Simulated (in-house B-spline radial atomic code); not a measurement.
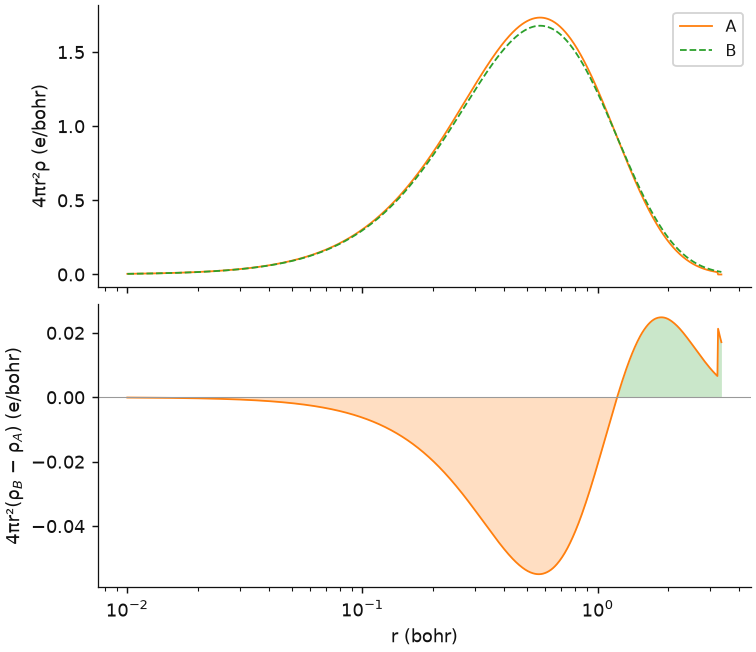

A free He atom in 1s2 was computed by two methods: Hartree-Fock; LDA (VWN5). Both runs are non-relativistic, spin-polarised and spherical. Computed with an in-house B-spline radial code.

The plot shows both radial densities and the radial density of run B less that of run A; on the logarithmic r axis, areas aren't charges.

**Which run is A and which is B? Where does the charge move?**

A is Hartree-Fock; B is LDA (VWN5). B holds 0.036 electrons more than A where the difference is positive (most at r = 1.9 bohr) and 0.036 electrons fewer where it is negative (most at r = 0.56 bohr), with no net change.

Run times: of two timed runs behind this, the shorter took 0.11 s of wall time and the longer 0.44 s, on one thread (processor not recorded).
